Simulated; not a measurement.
The crystal is SnS (puckered layers in the stacking of the orthorhombic crystal).

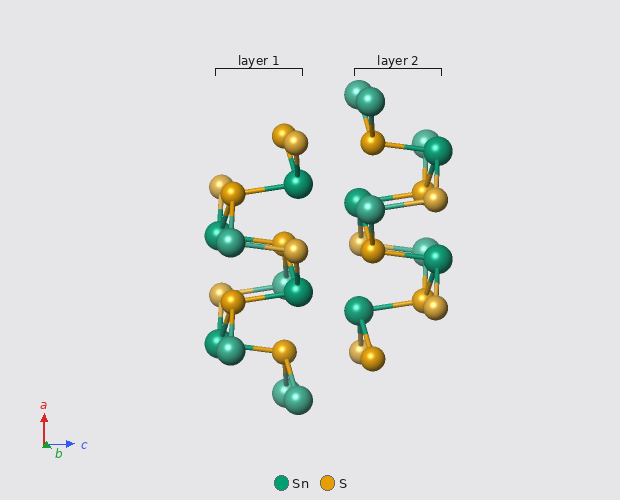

The structure (tin teal, sulfur orange). 2×1×1 cells are drawn. Some periodic images of atoms are drawn too.

The cell holds 8 atoms: 4 Sn and 4 S. Its edges and angles: a = 4.277 Å, b = 4.028 Å, c = 40.100 Å, α = 90.0°, β = 90.0°, γ = 90.0°. Regions: layer 1, 4 atoms (2 Sn and 2 S); layer 2, 4 atoms (2 Sn and 2 S). Vacuum lies along c.

```xyz
8
Lattice="4.2771 0.0000 0.0000 0.0000 4.0280 0.0000 0.0000 0.0000 40.1000" Properties=species:S:1:pos:R:3
Sn    0.4283    1.0070   15.8205
Sn    2.5872    3.0210   18.7301
S     2.2121    3.0210   16.1383
S     0.0779    1.0070   18.4046
Sn    3.8487    3.0210   24.2795
Sn    1.6898    1.0070   21.3699
S     2.0650    1.0070   23.9617
S     4.1992    3.0210   21.6954
```

The structure was relaxed with PBE-D3(BJ). The runs that relaxed it are not among those shown. PAW set soft_2, made with PBE.

Gaps computed with an electronic-structure code without a self-energy: PBE 1.06 eV and HSE06 1.44 eV.

**Question.** Estimate the G0W0@PBE gap with 6×6×1 mesh, 1339 empty bands, screening to 90 eV, default PAW files.

About 1.57 eV: on its mesh the run moves the gap from 1.08 eV by +0.51 eV, and the mesh misses the edges by 0.03 eV. Among the scalar-relativistic levels given, HSE06 is nearest (−0.13 eV). Bands and cutoff are finite, so the gap is not at the basis limit. The miss can reach some tenths of an eV and take either sign; the mesh is an error of its own. The mesh in the plane is coarse for a sheet; gap and any exciton binding can still move on denser ones. The many-body steps are scalar-relativistic: spin-orbit coupling is not in them.

Measured cost of the runs behind these results (SnS, 8 atoms, cutoff 420 eV), all on 1 × NVIDIA H100 80GB HBM3 (shared by up to 6 runs) with 3 threads of AMD EPYC 7R13 (Zen 3), shared host:

| run | level | k-mesh | empty bands | screening cutoff | frequencies | wall time |
| --- | --- | --- | --- | --- | --- | --- |
| SCF and bands | PBE | 4×6×1 | – | – | – | 8.8 s |
| G0W0 | PBE | 6×6×1 | 1339 | 90 eV | contour deformation | 4.2 min |
| SCF and bands | HSE06 | 4×6×1 | – | – | – | 55 s |

[Paths, hosts, dates, memory and timing lines, banners, echoed tables and standing remarks are left out of the program output.]

[Logs are printed without paths, hosts, clocks, repeated set-up lines and the standing remarks that a program may print on its own settings, such as how far it seeks lower states.]

[Runs of the session that timed out or met a known fault of the program may be left out.]

[Cells called generated may have been cut or substituted from an entry of the Crystallography Open Database or the Materials Project.]

[Hosts, paths, dates, database ids (printed as entryN), source tags and the programs' standing remarks are cut or masked in the printed files.]
